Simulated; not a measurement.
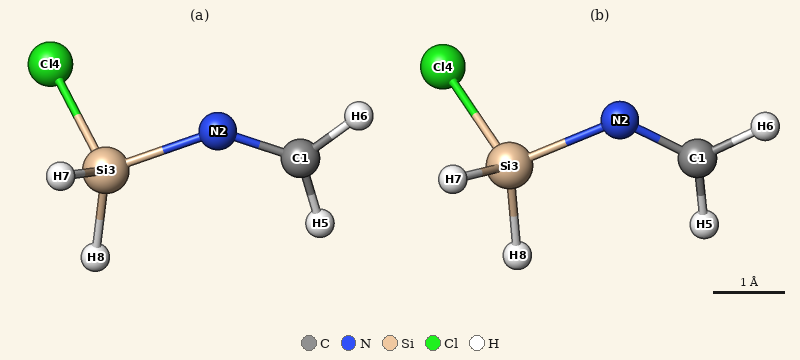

The structure of CH4ClNSi before (left) and after (right) a relaxation, at one scale.

A ball-and-stick model, seen face on.

The run was meant to prepare an end point of a later path (torsion) calculation, from a guessed geometry; whether the relaxed structure still is that end point isn't judged here.

The calculation used RKS PBE0-D4/def2-SVP. Settings: no spin polarisation; force threshold 0.015 eV/Å; at most 40 steps.

Describe what moved and what it gained.

The atom that moves furthest after the best rigid fit is H8 (0.31 Å). By element the largest moves are H 0.31 Å, N 0.20 Å, Cl 0.13 Å, Si 0.10 Å, C 0.04 Å. Some distances before and after: Si3–Cl4 2.012 → 2.061 Å, Si3–H8 1.462 → 1.496 Å, Si3–H7 1.456 → 1.485 Å, N2–Si3 1.719 → 1.747 Å. Among the angles between lasting bonds that change: C1–N2–Si3 136.9° → 123.6°, N2–Si3–H8 118.7° → 112.4°, N2–Si3–H7 103.2° → 108.4°. After 9 accepted moves (10 points after the start) the energy has fallen by 3.14 kcal/mol. Largest force component: 0.83 eV/Å at the start, 0.012 eV/Å at the end. The line search rejected the trial step at point 2 of the run, counted from 0. Cost: 43 s on 1 thread of Arm Neoverse V1, on a shared host, peak memory 0.16 GiB.
